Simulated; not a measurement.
# Reading g(r): amorphous Al₂O₃

Amorphous Al₂O₃ at 2.99 g/cm³. 155 atoms were melted at 5000 K with the pair potential of Pedone and co-workers (2006) and cooled to 300 K at 20 K/ps. After that cell and atoms were relaxed with r²SCAN, which took the density from 2.85 to 2.99 g/cm³. g(r) compares the number of pairs at each distance with that of a uniform spread of atoms; distances are smeared by 0.09 Å.

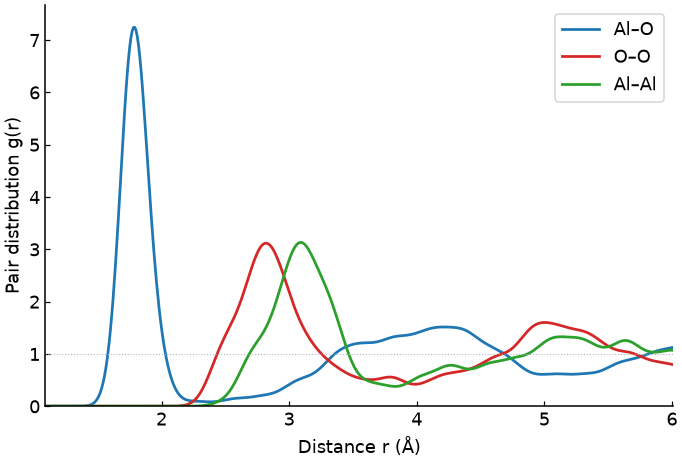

**Whose first peak comes first?** Al–O, at 1.79 Å.

**How many O neighbours has an Al atom, and does the number depend on a cutoff?** g(r) of Al–O peaks at 1.8 Å. Counted to 2.4 Å, an Al atom has 4.5 O neighbours on average, and 0.1 Å less makes that 4.4.

Unless a measurement is named, the values are calculated.

The run (cell relaxation, r2SCAN, Al2O3, 155 atoms, k-mesh 1×1×1, cutoff 500 eV) took 23 min on 4 threads of Arm Neoverse V2, shared host.
